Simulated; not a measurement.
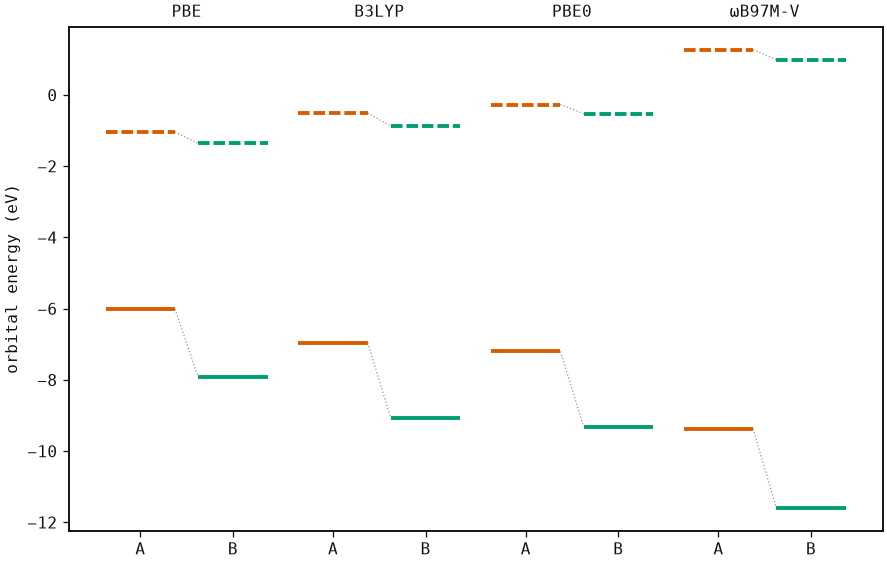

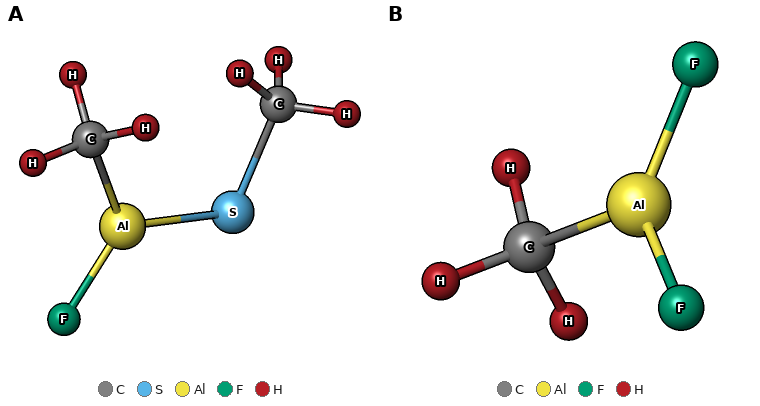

One change: A, C₂H₆AlFS (SMILES C[S][Al]([CH3])[F]), becomes B, CH₃AlF₂ (SMILES [CH3][Al]([F])[F]). CH₃S (bound through S) on Al is replaced by F. HOMO (solid) and LUMO (dashed) computed in def2-TZVPP at PBE0-D4/def2-TZVP geometries, both minima by their frequencies, gas phase. Empty levels above zero depend strongly on the basis.

What does the change do to HOMO and LUMO?

Answer. PBE: the HOMO falls by 1.91 eV, the LUMO falls by 0.33 eV, and the separation goes from 4.97 to 6.56 eV. B3LYP: the HOMO falls by 2.12 eV, the LUMO falls by 0.37 eV, and the separation goes from 6.45 to 8.21 eV. PBE0: the HOMO falls by 2.11 eV, the LUMO falls by 0.26 eV, and the separation goes from 6.93 to 8.79 eV. ωB97M-V: the HOMO falls by 2.22 eV, the LUMO falls by 0.28 eV, and the separation goes from 10.65 to 12.58 eV.

Do the functionals agree on the effect?

Answer. They agree on the direction for both levels; the HOMO shift lies between −2.22 and −1.91 eV and the LUMO shift between −0.37 and −0.26 eV, while the separations themselves differ by up to 6.0 eV between functionals.

Known limits of this run: one conformer of each flexible molecule.
